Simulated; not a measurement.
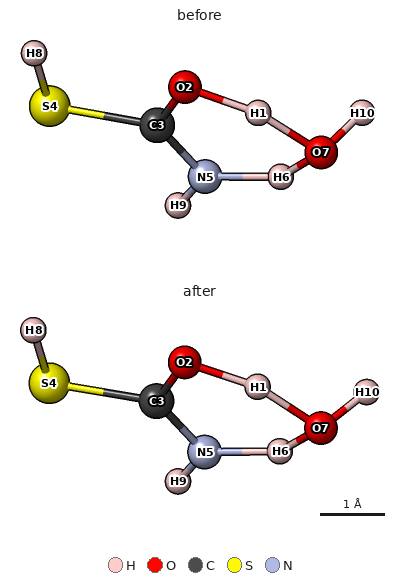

The structure of CH₅NO₂S before (top) and after (bottom) a saddle-point search, at one scale.

A ball-and-stick model, seen from a free direction.

The reaction that was planned forms N5–H6, H1–O7 and breaks H1–O2, H6–O7 (atoms numbered from 1 in input order).

All numbers below come from an electronic-structure code, RKS PBE0-D4/def2-TZVP.

Input
```yaml
crystal:
  periodic: [false, false, false]
  atoms:
    - {symbol: H, position_ang: [-1.273914, 0.322188, 0.315606]}
    - {symbol: O, position_ang: [-0.299853, 0.428933, 1.045397]}
    - {symbol: C, position_ang: [0.671453, 0.098227, 0.289423]}
    - {symbol: S, position_ang: [2.308511, 0.154513, 0.981830]}
    - {symbol: N, position_ang: [0.489620, -0.272011, -0.946922]}
    - {symbol: H, position_ang: [-0.856699, -0.165803, -1.124930]}
    - {symbol: O, position_ang: [-1.888077, 0.086079, -0.692807]}
    - {symbol: H, position_ang: [1.888215, 0.596520, 2.184647]}
    - {symbol: H, position_ang: [1.314496, -0.499708, -1.489373]}
    - {symbol: H, position_ang: [-2.353751, -0.748936, -0.562971]}
basis:
  gaussian: {orbitals: def2-TZVP}
hamiltonian: {xc: pbe0, dispersion: d4}
saddle:
  f_tol: 0.01
  max_steps: 50
  order_check: false
  mode_guess:
    - [-0.4876, -0.1154, -0.3923]
    - [0.1444, 0.0171, 0.1205]
    - [-0.0472, 0.0365, 0.1064]
    - [0.0523, -0.0192, -0.0483]
    - [-0.1445, 0.0250, 0.0181]
    - [0.6515, -0.0384, -0.0220]
    - [-0.0015, 0.0608, 0.2186]
    - [0.0092, -0.0178, -0.0486]
    - [-0.1638, 0.0105, -0.0338]
    - [-0.0127, 0.0409, 0.0813]
```

Q: What changed between the two?

A: H10 moves most after the best rigid fit: 0.10 Å. Largest moves by element: H 0.10 Å, S 0.02 Å, O 0.02 Å, C 0.01 Å, N 0.01 Å. Near-neighbour distances that change, for instance: N5–H6 1.362 → 1.336 Å, H6–O7 1.146 → 1.165 Å, H1–O7 1.204 → 1.221 Å, H1–O2 1.222 → 1.207 Å. Among the angles between lasting bonds that change: H1–O7–H10 107.6° → 111.6°, H6–O7–H10 107.1° → 110.8°. The search converged after 14 steps with a largest force component of 0.00053 eV/Å and a curvature of −9.79 eV/Å² along the mode that it followed. The run took roughly 8 core-minutes on a shared host.
